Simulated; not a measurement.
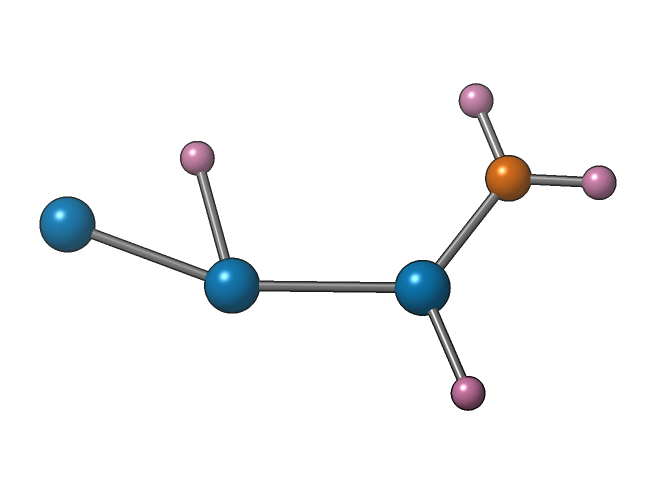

Rendered structure (ball-and-stick style). Colours: carbon orange, silicon blue, hydrogen pink.

The computed structure is the end point of a PBE-D4/def2-SVP optimisation. No frequency run is at hand to confirm it as a minimum.

What is the molecular formula?

Answer. CH4Si3, 8 atoms: 1 carbon, 4 hydrogen and 3 silicon.

How many bonds of each kind are drawn?

Answer. 2 Si–Si, 2 C–H, 2 Si–H, 1 C–Si. Sticks follow a distance rule.

Timing: a run of the calculation behind this (8 atoms in its input) took 63 s of wall time on 2 threads of Intel Xeon Platinum 8259CL. The host was shared with other jobs. The program was a development build.
